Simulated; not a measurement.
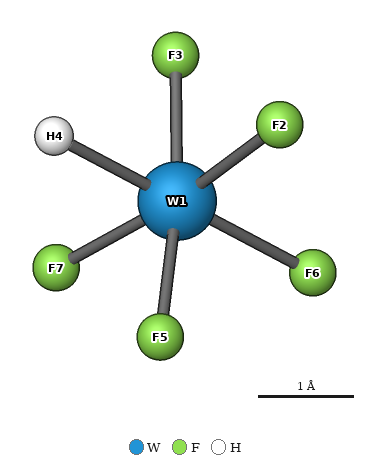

**Figure 1.** The starting structure (ball-and-stick view, seen at a tilt; atoms are numbered from 1 in the order of the input). Sticks mark near contacts. Bond lengths as drawn: F–W 1.82 to 1.88 Å and H–W 1.71 Å.

**Run report: WHF5, molecular dynamics (part 1 of 2)**

The run: molecular dynamics of WHF5. Method and program: RHF/def2-SVP.

It belongs to a series of runs on one base structure; here: dynamics from the start. Figures and captions count atoms from 1; the log counts them from 0 in places.

**Input file**
```yaml
crystal:
  periodic: [false, false, false]
  atoms:
    - { symbol: W, position_ang: [0.0, -0.066652, 0.0] }
    - { symbol: F, position_ang: [0.0, 0.060931, 1.814264] }
    - { symbol: F, position_ang: [1.814264, 0.060931, 0.0] }
    - { symbol: H, position_ang: [0.0, 1.638821, 0.0] }
    - { symbol: F, position_ang: [-1.814264, 0.060931, 0.0] }
    - { symbol: F, position_ang: [0.0, -1.945892, 0.0] }
    - { symbol: F, position_ang: [0.0, 0.060931, -1.814264] }
basis:
  gaussian: { orbitals: def2-SVP }
hamiltonian:
  xc: hf
md:
  timestep: 1.0
  n_steps: 100
  ensemble: nve
  temperature: 1500.0
  initial_velocities: maxwell_boltzmann
  seed: 690269
  masses: [{ species: H, mass: 2.014 }]
```

Launched with:
```bash
dft run input.yaml --threads 1 --pin off --max-ram 2048MiB --backend cpu --events-out ev --progress --plain --runs-dir out
```

**Log**
```
Engine: dft, x86_64-unknown-linux-gnu
Functional definition: HF
  exchange = exact_x
  correlation = 0
1099 factors; integrals over basis functions are off by at most 3.0e-4 eV
mean field evaluation 1: about -15333.7682 eV, gradient 7.2e1 eV
mean field evaluation 2: about -15333.9728 eV, gradient 7.3e1 eV
mean field evaluation 4: about -15343.5480 eV, gradient 3.3e0 eV
mean field evaluation 8: about -15343.6309 eV, gradient 4.4e-1 eV
mean field evaluation 16: about -15343.6316 eV, gradient 2.2e-5 eV
mean field -15343.63163823 eV, -563.8680624181 hartree, gradient 2.2e-5 eV, S^2 0.000000; 0 other end points of the search recorded, 0 dependent functions left out
the calculation of the forces begins
reference -15343.63163823 eV, -563.8680624181 hartree; 30, 30 occupied and 77, 77 virtual orbitals, 1099 factors
md step     0: t =     0.00 fs  T =  1500.0 K  F+E_penalty+E_count = -15343.63163823 eV  E_kin = 0.969450 eV  conserved = -15342.66218824 eV  (41 SCF iters)
these checks for a lower state are left out or cut short: starts, cluster_reference, orbital_swaps, neighbouring_geometries, increment
1099 factors; integrals over basis functions are off by at most 3.0e-4 eV
mean field -15343.62268612 eV, -563.8677334338 hartree, gradient 2.2e-5 eV, S^2 0.000000; 0 other end points of the search recorded, 0 dependent functions left out
the calculation of the forces begins
reference -15343.62268612 eV, -563.8677334338 hartree; 30, 30 occupied and 77, 77 virtual orbitals, 1099 factors
md step     1: t =     1.00 fs  T =  1486.2 K  F+E_penalty+E_count = -15343.62268612 eV  E_kin = 0.960504 eV  conserved = -15342.66218260 eV  (44 SCF iters)
[... from here on the SCF iterations and repeated set-up lines of each step are left out, up to the last step ...]
md step     2: t =     2.00 fs  T =  1445.5 K  F+E_penalty+E_count = -15343.59629249 eV  E_kin = 0.934219 eV  conserved = -15342.66207372 eV  (43 SCF iters)
md step     3: t =     3.00 fs  T =  1380.9 K  F+E_penalty+E_count = -15343.55436863 eV  E_kin = 0.892498 eV  conserved = -15342.66187094 eV  (43 SCF iters)
md step     4: t =     4.00 fs  T =  1297.7 K  F+E_penalty+E_count = -15343.50029074 eV  E_kin = 0.838691 eV  conserved = -15342.66159932 eV  (47 SCF iters)
md step     5: t =     5.00 fs  T =  1202.6 K  F+E_penalty+E_count = -15343.43850349 eV  E_kin = 0.777211 eV  conserved = -15342.66129267 eV  (45 SCF iters)
md step     6: t =     6.00 fs  T =  1103.2 K  F+E_penalty+E_count = -15343.37398250 eV  E_kin = 0.712996 eV  conserved = -15342.66098688 eV  (46 SCF iters)
md step     7: t =     7.00 fs  T =  1007.2 K  F+E_penalty+E_count = -15343.31166622 eV  E_kin = 0.650952 eV  conserved = -15342.66071378 eV  (45 SCF iters)
md step     8: t =     8.00 fs  T =   921.3 K  F+E_penalty+E_count = -15343.25595550 eV  E_kin = 0.595458 eV  conserved = -15342.66049790 eV  (46 SCF iters)
md step     9: t =     9.00 fs  T =   851.0 K  F+E_penalty+E_count = -15343.21033181 eV  E_kin = 0.549976 eV  conserved = -15342.66035563 eV  (46 SCF iters)
md step    10: t =    10.00 fs  T =   799.6 K  F+E_penalty+E_count = -15343.17710370 eV  E_kin = 0.516808 eV  conserved = -15342.66029557 eV  (45 SCF iters)
md step    11: t =    11.00 fs  T =   768.9 K  F+E_penalty+E_count = -15343.15730427 eV  E_kin = 0.496959 eV  conserved = -15342.66034570 eV  (46 SCF iters)
md step    12: t =    12.00 fs  T =   758.4 K  F+E_penalty+E_count = -15343.15057151 eV  E_kin = 0.490128 eV  conserved = -15342.66044305 eV  (46 SCF iters)
md step    13: t =    13.00 fs  T =   765.6 K  F+E_penalty+E_count = -15343.15546722 eV  E_kin = 0.494837 eV  conserved = -15342.66063071 eV  (46 SCF iters)
md step    14: t =    14.00 fs  T =   787.0 K  F+E_penalty+E_count = -15343.16947966 eV  E_kin = 0.508656 eV  conserved = -15342.66082338 eV  (46 SCF iters)
md step    15: t =    15.00 fs  T =   817.8 K  F+E_penalty+E_count = -15343.18956881 eV  E_kin = 0.528540 eV  conserved = -15342.66102908 eV  (46 SCF iters)
md step    16: t =    16.00 fs  T =   852.8 K  F+E_penalty+E_count = -15343.21240745 eV  E_kin = 0.551182 eV  conserved = -15342.66122539 eV  (44 SCF iters)
md step    17: t =    17.00 fs  T =   887.2 K  F+E_penalty+E_count = -15343.23476371 eV  E_kin = 0.573370 eV  conserved = -15342.66139353 eV  (44 SCF iters)
md step    18: t =    18.00 fs  T =   916.4 K  F+E_penalty+E_count = -15343.25380558 eV  E_kin = 0.592286 eV  conserved = -15342.66151919 eV  (72 SCF iters)
md step    19: t =    19.00 fs  T =   937.3 K  F+E_penalty+E_count = -15343.26734255 eV  E_kin = 0.605750 eV  conserved = -15342.66159256 eV  (45 SCF iters)
md step    20: t =    20.00 fs  T =   947.5 K  F+E_penalty+E_count = -15343.27399929 eV  E_kin = 0.612391 eV  conserved = -15342.66160839 eV  (44 SCF iters)
md step    21: t =    21.00 fs  T =   946.5 K  F+E_penalty+E_count = -15343.27331309 eV  E_kin = 0.611745 eV  conserved = -15342.66156813 eV  (44 SCF iters)
md step    22: t =    22.00 fs  T =   934.9 K  F+E_penalty+E_count = -15343.26572806 eV  E_kin = 0.604247 eV  conserved = -15342.66148112 eV  (44 SCF iters)
md step    23: t =    23.00 fs  T =   914.6 K  F+E_penalty+E_count = -15343.25245691 eV  E_kin = 0.591091 eV  conserved = -15342.66136552 eV  (47 SCF iters)
md step    24: t =    24.00 fs  T =   888.1 K  F+E_penalty+E_count = -15343.23519990 eV  E_kin = 0.573953 eV  conserved = -15342.66124662 eV  (47 SCF iters)
md step    25: t =    25.00 fs  T =   858.1 K  F+E_penalty+E_count = -15343.21576105 eV  E_kin = 0.554612 eV  conserved = -15342.66114910 eV  (46 SCF iters)
md step    26: t =    26.00 fs  T =   827.1 K  F+E_penalty+E_count = -15343.19567186 eV  E_kin = 0.534583 eV  conserved = -15342.66108854 eV  (46 SCF iters)
md step    27: t =    27.00 fs  T =   796.7 K  F+E_penalty+E_count = -15343.17595531 eV  E_kin = 0.514891 eV  conserved = -15342.66106455 eV  (47 SCF iters)
md step    28: t =    28.00 fs  T =   767.5 K  F+E_penalty+E_count = -15343.15712393 eV  E_kin = 0.496062 eV  conserved = -15342.66106193 eV  (47 SCF iters)
md step    29: t =    29.00 fs  T =   740.1 K  F+E_penalty+E_count = -15343.13940026 eV  E_kin = 0.478342 eV  conserved = -15342.66105842 eV  (46 SCF iters)
md step    30: t =    30.00 fs  T =   714.9 K  F+E_penalty+E_count = -15343.12304677 eV  E_kin = 0.462013 eV  conserved = -15342.66103425 eV  (47 SCF iters)
md step    31: t =    31.00 fs  T =   692.7 K  F+E_penalty+E_count = -15343.10865402 eV  E_kin = 0.447674 eV  conserved = -15342.66097998 eV  (47 SCF iters)
md step    32: t =    32.00 fs  T =   675.2 K  F+E_penalty+E_count = -15343.09730087 eV  E_kin = 0.436371 eV  conserved = -15342.66092958 eV  (47 SCF iters)
md step    33: t =    33.00 fs  T =   664.6 K  F+E_penalty+E_count = -15343.09036247 eV  E_kin = 0.429525 eV  conserved = -15342.66083779 eV  (47 SCF iters)
md step    34: t =    34.00 fs  T =   663.3 K  F+E_penalty+E_count = -15343.08945302 eV  E_kin = 0.428698 eV  conserved = -15342.66075550 eV  (46 SCF iters)
md step    35: t =    35.00 fs  T =   673.5 K  F+E_penalty+E_count = -15343.09597319 eV  E_kin = 0.435268 eV  conserved = -15342.66070502 eV  (47 SCF iters)
md step    36: t =    36.00 fs  T =   696.4 K  F+E_penalty+E_count = -15343.11082009 eV  E_kin = 0.450082 eV  conserved = -15342.66073819 eV  (47 SCF iters)
md step    37: t =    37.00 fs  T =   732.1 K  F+E_penalty+E_count = -15343.13395517 eV  E_kin = 0.473152 eV  conserved = -15342.66080270 eV  (46 SCF iters)
md step    38: t =    38.00 fs  T =   779.0 K  F+E_penalty+E_count = -15343.16441536 eV  E_kin = 0.503482 eV  conserved = -15342.66093304 eV  (46 SCF iters)
md step    39: t =    39.00 fs  T =   834.1 K  F+E_penalty+E_count = -15343.20017203 eV  E_kin = 0.539054 eV  conserved = -15342.66111804 eV  (46 SCF iters)
md step    40: t =    40.00 fs  T =   892.8 K  F+E_penalty+E_count = -15343.23835352 eV  E_kin = 0.577020 eV  conserved = -15342.66133362 eV  (47 SCF iters)
md step    41: t =    41.00 fs  T =   950.2 K  F+E_penalty+E_count = -15343.27563505 eV  E_kin = 0.614089 eV  conserved = -15342.66154618 eV  (46 SCF iters)
md step    42: t =    42.00 fs  T =  1001.1 K  F+E_penalty+E_count = -15343.30876401 eV  E_kin = 0.647043 eV  conserved = -15342.66172119 eV  (43 SCF iters)
md step    43: t =    43.00 fs  T =  1041.7 K  F+E_penalty+E_count = -15343.33508912 eV  E_kin = 0.673255 eV  conserved = -15342.66183385 eV  (44 SCF iters)
md step    44: t =    44.00 fs  T =  1069.2 K  F+E_penalty+E_count = -15343.35296225 eV  E_kin = 0.691053 eV  conserved = -15342.66190919 eV  (44 SCF iters)
md step    45: t =    45.00 fs  T =  1082.8 K  F+E_penalty+E_count = -15343.36169753 eV  E_kin = 0.699800 eV  conserved = -15342.66189709 eV  (43 SCF iters)
md step    46: t =    46.00 fs  T =  1082.6 K  F+E_penalty+E_count = -15343.36156023 eV  E_kin = 0.699709 eV  conserved = -15342.66185093 eV  (43 SCF iters)
md step    47: t =    47.00 fs  T =  1070.0 K  F+E_penalty+E_count = -15343.35330571 eV  E_kin = 0.691518 eV  conserved = -15342.66178787 eV  (45 SCF iters)
md step    48: t =    48.00 fs  T =  1046.3 K  F+E_penalty+E_count = -15343.33792057 eV  E_kin = 0.676241 eV  conserved = -15342.66167986 eV  (45 SCF iters)
md step    49: t =    49.00 fs  T =  1013.6 K  F+E_penalty+E_count = -15343.31669968 eV  E_kin = 0.655120 eV  conserved = -15342.66157978 eV  (43 SCF iters)
md step    50: t =    50.00 fs  T =   974.4 K  F+E_penalty+E_count = -15343.29116464 eV  E_kin = 0.629748 eV  conserved = -15342.66141655 eV  (68 SCF iters)
md step    51: t =    51.00 fs  T =   931.8 K  F+E_penalty+E_count = -15343.26345033 eV  E_kin = 0.602196 eV  conserved = -15342.66125479 eV  (43 SCF iters)
md step    52: t =    52.00 fs  T =   889.6 K  F+E_penalty+E_count = -15343.23608713 eV  E_kin = 0.574973 eV  conserved = -15342.66111377 eV  (43 SCF iters)
md step    53: t =    53.00 fs  T =   852.2 K  F+E_penalty+E_count = -15343.21172934 eV  E_kin = 0.550775 eV  conserved = -15342.66095474 eV  (45 SCF iters)
md step    54: t =    54.00 fs  T =   823.2 K  F+E_penalty+E_count = -15343.19289678 eV  E_kin = 0.532057 eV  conserved = -15342.66083940 eV  (45 SCF iters)
md step    55: t =    55.00 fs  T =   805.5 K  F+E_penalty+E_count = -15343.18139696 eV  E_kin = 0.520608 eV  conserved = -15342.66078867 eV  (45 SCF iters)
md step    56: t =    56.00 fs  T =   800.3 K  F+E_penalty+E_count = -15343.17802383 eV  E_kin = 0.517213 eV  conserved = -15342.66081069 eV  (45 SCF iters)
md step    57: t =    57.00 fs  T =   806.9 K  F+E_penalty+E_count = -15343.18241962 eV  E_kin = 0.521520 eV  conserved = -15342.66089974 eV  (45 SCF iters)
md step    58: t =    58.00 fs  T =   823.3 K  F+E_penalty+E_count = -15343.19315593 eV  E_kin = 0.532118 eV  conserved = -15342.66103781 eV  (45 SCF iters)
md step    59: t =    59.00 fs  T =   846.1 K  F+E_penalty+E_count = -15343.20801451 eV  E_kin = 0.546817 eV  conserved = -15342.66119775 eV  (43 SCF iters)
md step    60: t =    60.00 fs  T =   871.2 K  F+E_penalty+E_count = -15343.22441958 eV  E_kin = 0.563072 eV  conserved = -15342.66134737 eV  (43 SCF iters)
md step    61: t =    61.00 fs  T =   895.1 K  F+E_penalty+E_count = -15343.23995042 eV  E_kin = 0.578495 eV  conserved = -15342.66145550 eV  (43 SCF iters)
md step    62: t =    62.00 fs  T =   915.0 K  F+E_penalty+E_count = -15343.25283494 eV  E_kin = 0.591335 eV  conserved = -15342.66150044 eV  (43 SCF iters)
md step    63: t =    63.00 fs  T =   929.6 K  F+E_penalty+E_count = -15343.26232517 eV  E_kin = 0.600818 eV  conserved = -15342.66150746 eV  (43 SCF iters)
md step    64: t =    64.00 fs  T =   939.5 K  F+E_penalty+E_count = -15343.26864234 eV  E_kin = 0.607208 eV  conserved = -15342.66143470 eV  (43 SCF iters)
md step    65: t =    65.00 fs  T =   946.2 K  F+E_penalty+E_count = -15343.27287521 eV  E_kin = 0.611527 eV  conserved = -15342.66134838 eV  (45 SCF iters)
md step    66: t =    66.00 fs  T =   951.6 K  F+E_penalty+E_count = -15343.27629345 eV  E_kin = 0.615001 eV  conserved = -15342.66129238 eV  (45 SCF iters)
md step    67: t =    67.00 fs  T =   956.9 K  F+E_penalty+E_count = -15343.27973240 eV  E_kin = 0.618440 eV  conserved = -15342.66129277 eV  (45 SCF iters)
md step    68: t =    68.00 fs  T =   962.1 K  F+E_penalty+E_count = -15343.28318422 eV  E_kin = 0.621835 eV  conserved = -15342.66134970 eV  (45 SCF iters)
md step    69: t =    69.00 fs  T =   966.0 K  F+E_penalty+E_count = -15343.28579067 eV  E_kin = 0.624353 eV  conserved = -15342.66143785 eV  (45 SCF iters)
md step    70: t =    70.00 fs  T =   966.6 K  F+E_penalty+E_count = -15343.28622961 eV  E_kin = 0.624709 eV  conserved = -15342.66152045 eV  (45 SCF iters)
md step    71: t =    71.00 fs  T =   962.0 K  F+E_penalty+E_count = -15343.28327919 eV  E_kin = 0.621713 eV  conserved = -15342.66156652 eV  (45 SCF iters)
md step    72: t =    72.00 fs  T =   951.2 K  F+E_penalty+E_count = -15343.27629884 eV  E_kin = 0.614737 eV  conserved = -15342.66156135 eV  (45 SCF iters)
md step    73: t =    73.00 fs  T =   934.5 K  F+E_penalty+E_count = -15343.26546431 eV  E_kin = 0.603957 eV  conserved = -15342.66150691 eV  (43 SCF iters)
md step    74: t =    74.00 fs  T =   913.4 K  F+E_penalty+E_count = -15343.25173973 eV  E_kin = 0.590323 eV  conserved = -15342.66141627 eV  (43 SCF iters)
md step    75: t =    75.00 fs  T =   890.2 K  F+E_penalty+E_count = -15343.23663758 eV  E_kin = 0.575361 eV  conserved = -15342.66127681 eV  (43 SCF iters)
md step    76: t =    76.00 fs  T =   867.8 K  F+E_penalty+E_count = -15343.22204930 eV  E_kin = 0.560882 eV  conserved = -15342.66116723 eV  (43 SCF iters)
md step    77: t =    77.00 fs  T =   849.0 K  F+E_penalty+E_count = -15343.20980433 eV  E_kin = 0.548699 eV  conserved = -15342.66110571 eV  (45 SCF iters)
md step    78: t =    78.00 fs  T =   836.1 K  F+E_penalty+E_count = -15343.20140636 eV  E_kin = 0.540369 eV  conserved = -15342.66103766 eV  (45 SCF iters)
md step    79: t =    79.00 fs  T =   830.9 K  F+E_penalty+E_count = -15343.19801019 eV  E_kin = 0.537006 eV  conserved = -15342.66100409 eV  (45 SCF iters)
md step    80: t =    80.00 fs  T =   834.2 K  F+E_penalty+E_count = -15343.20017248 eV  E_kin = 0.539164 eV  conserved = -15342.66100802 eV  (45 SCF iters)
md step    81: t =    81.00 fs  T =   846.1 K  F+E_penalty+E_count = -15343.20785227 eV  E_kin = 0.546805 eV  conserved = -15342.66104754 eV  (67 SCF iters)
md step    82: t =    82.00 fs  T =   865.4 K  F+E_penalty+E_count = -15343.22045210 eV  E_kin = 0.559336 eV  conserved = -15342.66111571 eV  (44 SCF iters)
md step    83: t =    83.00 fs  T =   890.8 K  F+E_penalty+E_count = -15343.23689294 eV  E_kin = 0.575718 eV  conserved = -15342.66117483 eV  (45 SCF iters)
md step    84: t =    84.00 fs  T =   920.0 K  F+E_penalty+E_count = -15343.25584846 eV  E_kin = 0.594565 eV  conserved = -15342.66128329 eV  (42 SCF iters)
md step    85: t =    85.00 fs  T =   950.3 K  F+E_penalty+E_count = -15343.27561938 eV  E_kin = 0.614211 eV  conserved = -15342.66140870 eV  (43 SCF iters)
md step    86: t =    86.00 fs  T =   979.0 K  F+E_penalty+E_count = -15343.29427690 eV  E_kin = 0.632728 eV  conserved = -15342.66154937 eV  (42 SCF iters)
md step    87: t =    87.00 fs  T =  1002.6 K  F+E_penalty+E_count = -15343.30966207 eV  E_kin = 0.647966 eV  conserved = -15342.66169592 eV  (43 SCF iters)
md step    88: t =    88.00 fs  T =  1017.7 K  F+E_penalty+E_count = -15343.31953631 eV  E_kin = 0.657710 eV  conserved = -15342.66182631 eV  (43 SCF iters)
md step    89: t =    89.00 fs  T =  1021.2 K  F+E_penalty+E_count = -15343.32194487 eV  E_kin = 0.660002 eV  conserved = -15342.66194242 eV  (42 SCF iters)
md step    90: t =    90.00 fs  T =  1011.3 K  F+E_penalty+E_count = -15343.31553652 eV  E_kin = 0.653581 eV  conserved = -15342.66195545 eV  (42 SCF iters)
md step    91: t =    91.00 fs  T =   987.6 K  F+E_penalty+E_count = -15343.30018441 eV  E_kin = 0.638266 eV  conserved = -15342.66191870 eV  (42 SCF iters)
```

The run behind this (7 atoms in its input) took 6.2 min of wall time on one thread of Intel Xeon Platinum 8259CL (Skylake/Cascade Lake), with a peak memory of 0.24 GiB. The host was shared, so the time is rough. The program was a development build.
